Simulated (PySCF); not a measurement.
**C2H6Al2Cl2: runs on many settings**

Which settings matter for C2H6Al2Cl2 (`C=[CH][AlH-]1[Cl+][AlH2-][Cl+]1`)?

Computed with PySCF 2.14.0, with density-fitted response routines of our own, on a single molecule in the gas phase. Atoms are numbered from 0 throughout.

## Step 1: The starting structure

12 atoms, charge 0, multiplicity 1; geometry from: GFN2-xTB.

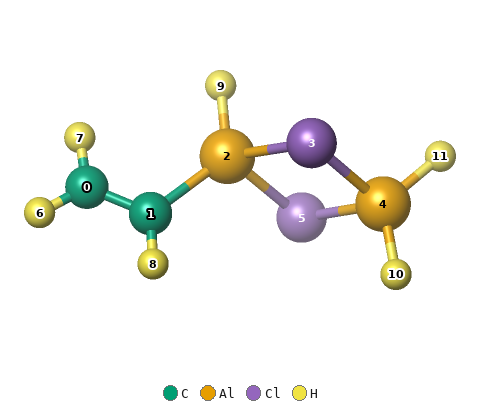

As it starts; carbon teal, aluminium amber, chlorine purple, hydrogen yellow, atoms numbered.

## Step 2: NMR shieldings: PBE0/pcSseg-1

What the job is given:

```
{"job": {"kind": "nmr", "xc": "PBE0", "basis": "pcSseg-1"}, "charge": 0, "multiplicity": 1}
C     -2.724436    -0.666497     0.010913
C     -1.414451    -0.910770    -0.070005
Al    -0.240565     0.624756     0.301715
Cl     1.365185     0.122410     1.746623
Al     2.890308     0.358343     0.204074
Cl     1.335473     0.867259    -1.239810
H     -3.491524    -1.408584    -0.166373
H     -3.087437     0.320548     0.265139
H     -1.133904    -1.933587    -0.332398
H     -0.694058     2.048756     0.662504
H      3.456358    -1.031593    -0.148980
H      3.740249     1.608273     0.505290
```

Level: GIAO PBE0/pcSseg-1 NMR shielding, non-relativistic, gas phase.

Command:

```bash
OMP_NUM_THREADS=1 python probes_run.py task.json out
```

This one command runs all jobs of the session in turn.

Standard output:

```text
coarse grid: 12392 points
cycle   1  E = -1484.4261799150  dE =  4.887e-01  |g| = 3.833e-01  |ddm| = 3.173e+00
cycle   2  E = -1484.4251152675  dE =  1.065e-03  |g| = 3.971e-01  |ddm| = 7.301e-01
cycle   3  E = -1484.4664604935  dE = -4.135e-02  |g| = 5.117e-02  |ddm| = 3.947e-01
cycle   4  E = -1484.4669169193  dE = -4.564e-04  |g| = 3.300e-02  |ddm| = 6.841e-02
cycle   5  E = -1484.4671812094  dE = -2.643e-04  |g| = 7.413e-03  |ddm| = 2.861e-02
cycle   6  E = -1484.4671943548  dE = -1.315e-05  |g| = 1.353e-03  |ddm| = 6.684e-03
cycle   7  E = -1484.4671947968  dE = -4.419e-07  |g| = 2.802e-04  |ddm| = 1.685e-03
final grid: 101920 points
cycle   8  E = -1484.4983868530  dE = -2.298e-05  |g| = 5.652e-03  |ddm| = 1.609e-02
cycle   9  E = -1484.4983860421  dE =  8.108e-07  |g| = 5.369e-03  |ddm| = 9.050e-03
cycle  10  E = -1484.4983934047  dE = -7.363e-06  |g| = 6.991e-04  |ddm| = 4.957e-03
cycle  11  E = -1484.4983935015  dE = -9.676e-08  |g| = 2.339e-04  |ddm| = 6.991e-04
cycle  12  E = -1484.4983935148  dE = -1.334e-08  |g| = 6.336e-05  |ddm| = 2.070e-04
cycle  13  E = -1484.4983935158  dE = -1.014e-09  |g| = 1.076e-05  |ddm| = 6.422e-05
cycle  14  E = -1484.4983935159  dE = -2.933e-11  |g| = 1.911e-06  |ddm| = 1.407e-05
converged SCF energy = -1484.4983935159

GIAO shielding tensors (ppm)
atom      isotropic    diamagn.    paramagn.     s11        s22        s33       span
  0 C       35.533     253.149    -217.616    -98.408     40.634    164.373    262.781
  1 C       33.874     257.184    -223.310    -90.536     16.659    175.498    266.033
  2 Al     423.274     796.671    -373.398    373.918    379.042    516.861    142.943
  3 Cl     926.258    1151.479    -225.221    829.994    949.131    999.648    169.654
  4 Al     413.039     795.167    -382.127    357.273    382.780    499.065    141.792
  5 Cl     926.350    1151.856    -225.506    830.046    949.170    999.834    169.788
  6 H       24.835      28.204      -3.370     21.549     24.393     28.562      7.013
  7 H       25.302      30.730      -5.428     20.993     24.503     30.411      9.418
  8 H       24.709      31.096      -6.387     21.243     24.861     28.024      6.781
  9 H       27.079      29.655      -2.576     23.863     24.561     32.813      8.950
 10 H       27.084      28.826      -1.742     24.050     24.139     33.061      9.011
 11 H       27.089      28.195      -1.106     23.922     24.188     33.157      9.235
```

Wall time 24 s (1 thread of Arm Neoverse V1, shared host); peak memory 0.77 GiB.

The references, computed at this level on geometries of the same kind, shield at (ppm): ¹H TMS 31.72, ¹³C TMS 186.9, ²⁷Al AlH4- 490.0, ³⁵Cl HCl 950. Their shielding less the atom's gives the shift. The references are single molecules in the gas phase. Shifts against hydride references such as AlH4− lie on their own scale. Atoms listed in one row are averaged.

```
   atoms                                                       environment  σ (ppm)  δ (ppm)
      C1                                                         alkene CH     33.9    153.1
      C0                                              terminal =CH2 carbon     35.5    151.4
      H8                                          hydrogen on an alkene CH    24.71     7.01
      H6                                hydrogen on a terminal =CH2 carbon    24.83     6.88
      H7                                hydrogen on a terminal =CH2 carbon    25.30     6.41
      H9  hydrogen on an aluminium bonded to C, 2 Cl, in a 4-membered ring    27.08     4.64
     H10     hydrogen on an aluminium bonded to 2 Cl, in a 4-membered ring    27.08     4.63
     H11     hydrogen on an aluminium bonded to 2 Cl, in a 4-membered ring    27.09     4.63
     Al4               aluminium bonded to 2 Cl, 2 H, in a 4-membered ring    413.0     76.9
     Al2              aluminium bonded to C, 2 Cl, H, in a 4-membered ring    423.3     66.7
Cl3, Cl5                     chlorine bonded to 2 Al, in a 4-membered ring      926       23
```

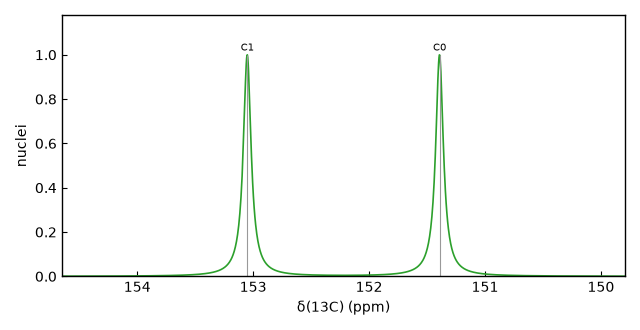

¹³C lines at the computed shifts, without couplings. Lines are broadened to a width of 0.08 ppm (Lorentzian).

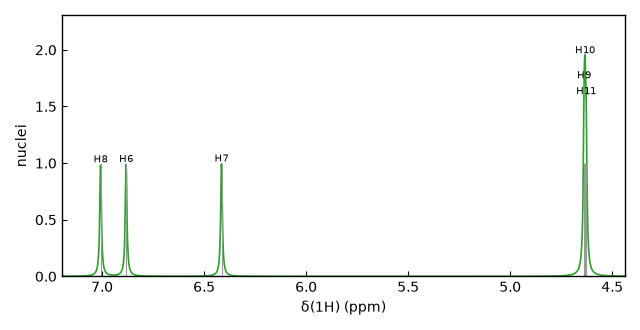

¹H lines at the computed shifts, without couplings. Lines are broadened to a width of 0.01 ppm (Lorentzian).

Charges from the same density, by scheme (e):

```
   atoms  Mulliken    IAO  Hirshfeld  ESP fit
      C0     -0.18  -0.26      -0.09    -0.19
      C1     -0.50  -0.48      -0.21    -0.40
     Al2      0.87   0.77       0.38     0.67
Cl3, Cl5     -0.33  -0.23      -0.03    -0.21
     Al4      0.71   0.66       0.36     0.76
```

IAO charges:

```
atom  value (e)
  C0      -0.26
  C1      -0.48
 Al2       0.77
 Cl3      -0.23
 Al4       0.66
 Cl5      -0.23
  H6       0.15
  H7       0.14
  H8       0.15
  H9      -0.21
 H10      -0.22
 H11      -0.22
```

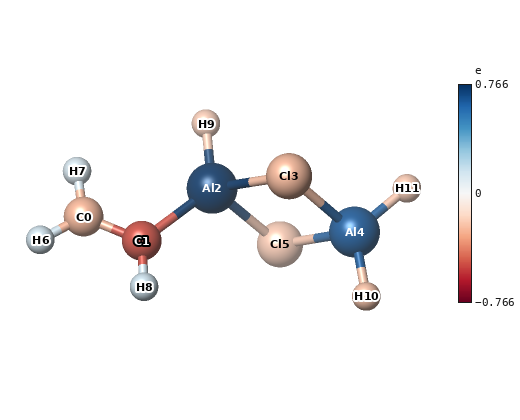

IAO charges, as colours on the atoms.

Mayer bond orders: C0–C1 1.94, C1–Al2 0.88, Al2–Cl3 0.52, Cl3–Al4 0.55, Al4–Cl5 0.55, Cl5–Al2 0.52.

Orbitals, density, ELF and potential are computed afterwards from the orbital file.

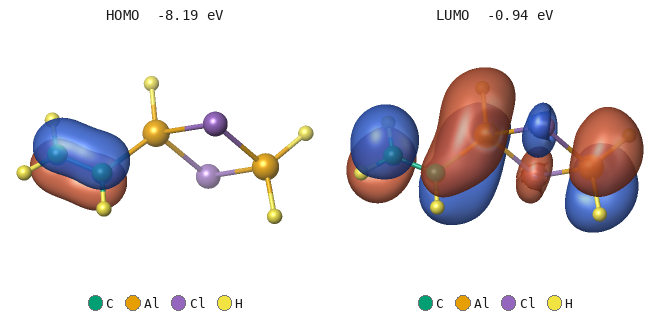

PBE0/pcSseg-1 orbitals near the gap, drawn at the value that encloses 70 % of each; the two colours are the two signs.

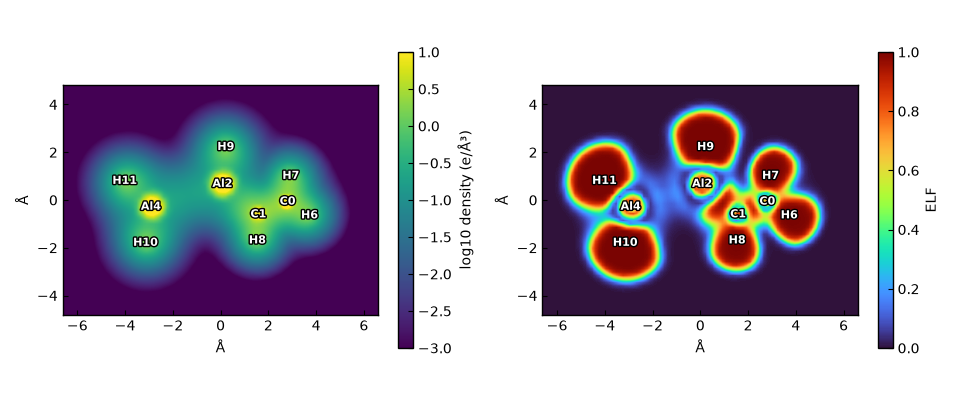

Density (left) and ELF (right) in a plane through or near 10 of the atoms.

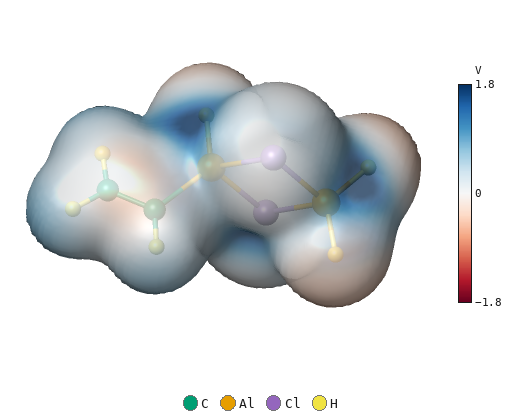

Electrostatic potential on the surface of density 0.002 e/bohr³; red is low, blue high. It runs from -0.45 to 1.80 V.

## Step 3: Ultraviolet spectrum: PBE0/def2-SVPD

The job, as its differences from that of step 2:

```diff
@@ -1,2 +1,2 @@
-{"job": {"kind": "nmr", "xc": "PBE0", "basis": "pcSseg-1"}, "charge": 0, "multiplicity": 1}
+{"job": {"kind": "uv", "xc": "PBE0", "basis": "def2-SVPD", "nstates": 6, "ntriplets": 2}, "charge": 0, "multiplicity": 1}
 C     -2.724436    -0.666497     0.010913
```

Method: TDDFT PBE0/def2-SVPD, vertical, gas phase, core orbitals frozen in the response.

Standard output:

```text
coarse grid: 12392 points
cycle   1  E = -1483.8814388415  dE =  4.430e-01  |g| = 3.564e-01  |ddm| = 4.340e+00
cycle   2  E = -1483.8800315285  dE =  1.407e-03  |g| = 3.650e-01  |ddm| = 1.099e+00
cycle   3  E = -1483.9177536734  dE = -3.772e-02  |g| = 5.655e-02  |ddm| = 5.361e-01
cycle   4  E = -1483.9184065327  dE = -6.529e-04  |g| = 3.203e-02  |ddm| = 1.040e-01
cycle   5  E = -1483.9186757626  dE = -2.692e-04  |g| = 6.293e-03  |ddm| = 4.444e-02
cycle   6  E = -1483.9186860538  dE = -1.029e-05  |g| = 1.170e-03  |ddm| = 9.303e-03
cycle   7  E = -1483.9186864670  dE = -4.132e-07  |g| = 1.686e-04  |ddm| = 2.944e-03
final grid: 101920 points
cycle   8  E = -1484.0868846930  dE = -1.751e-05  |g| = 4.623e-03  |ddm| = 4.657e-02
cycle   9  E = -1484.0868835627  dE =  1.130e-06  |g| = 5.062e-03  |ddm| = 1.273e-02
cycle  10  E = -1484.0868908590  dE = -7.296e-06  |g| = 4.020e-04  |ddm| = 6.326e-03
cycle  11  E = -1484.0868908971  dE = -3.811e-08  |g| = 1.444e-04  |ddm| = 7.155e-04
cycle  12  E = -1484.0868909020  dE = -4.843e-09  |g| = 5.978e-05  |ddm| = 2.657e-04
cycle  13  E = -1484.0868909030  dE = -9.973e-10  |g| = 5.419e-06  |ddm| = 8.880e-05
converged SCF energy = -1484.0868909030

Static polarisability (au): isotropic 99.953, principal 86.400 87.695 125.764

Singlet excitations
state   eV       nm        f      main configurations
  1   5.8615    211.5   0.00009   H->L 0.81, H-2->L 0.12
  2   6.3860    194.2   0.00057   H-2->L 0.66, H->L+1 0.18, H->L 0.13
  3   6.5880    188.2   0.20367   H-1->L 0.92
  4   7.0004    177.1   0.00140   H->L+1 0.50, H-2->L 0.17, H-2->L+1 0.14
  5   7.1336    173.8   0.00007   H-3->L 0.74, H->L+1 0.17
  6   7.2252    171.6   0.03981   H-1->L+2 0.46, H-1->L+3 0.29, H-1->L+4 0.17

Triplet excitations (Tamm-Dancoff, eV): 4.2541 5.3047
```

Run time: 29 s. Hardware: 1 thread of Arm Neoverse V1, shared host; peak memory 0.81 GiB.

Frontier orbitals and where they lie:

```
orbital     eV                         atoms
 HOMO−3  -9.29   H9 24 %, Al2 19 %, Cl5 12 %
 HOMO−2  -8.58   Al4 20 %, C1 17 %, H10 17 %
 HOMO−1  -8.19     C1 41 %, C0 40 %, Al2 4 %
   HOMO  -8.14   C1 17 %, Al4 14 %, H11 11 %
   LUMO  -0.96    C0 22 %, C1 16 %, Al2 15 %
 LUMO+1  -0.02    C1 20 %, Al4 20 %, C0 17 %
 LUMO+2   0.20  Al2 26 %, Al4 19 %, Cl5 14 %
```

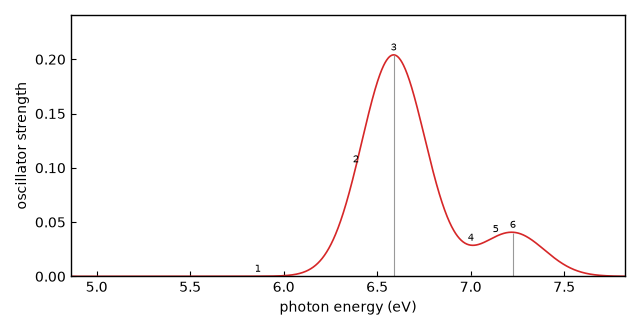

Absorption spectrum from the 6 singlet states computed; above the last one it falls off for lack of states. Lines are broadened to a width of 0.40 eV (Gaussian).

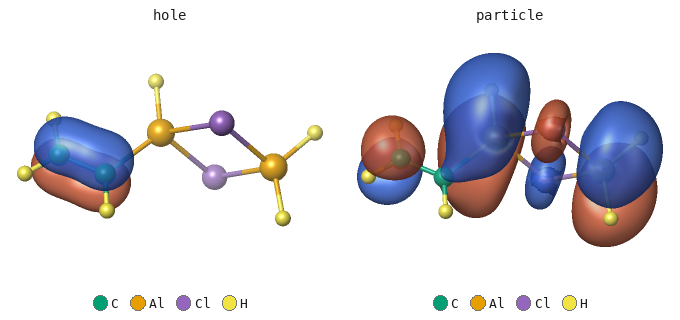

Leading natural transition orbitals of singlet state 3: the electron leaves the hole (left) for the particle orbital (right).

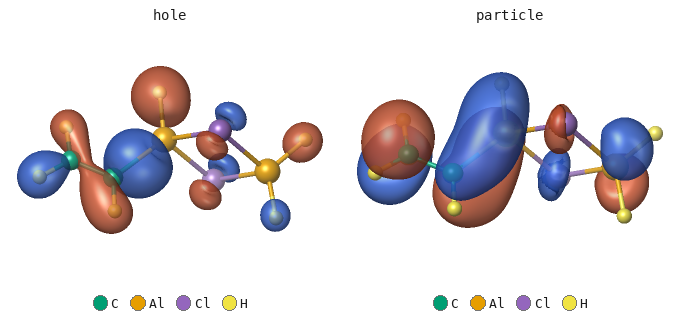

Leading natural transition orbitals of singlet state 1: the electron leaves the hole (left) for the particle orbital (right).

Further results of this job:

```
           property  computed
  dipole moment (D)      1.08
polarisability (Å³)     14.81
 HOMO–LUMO gap (eV)      7.18
      −ε(HOMO) (eV)      8.14
```

(Part 1 of 2 ends here.)
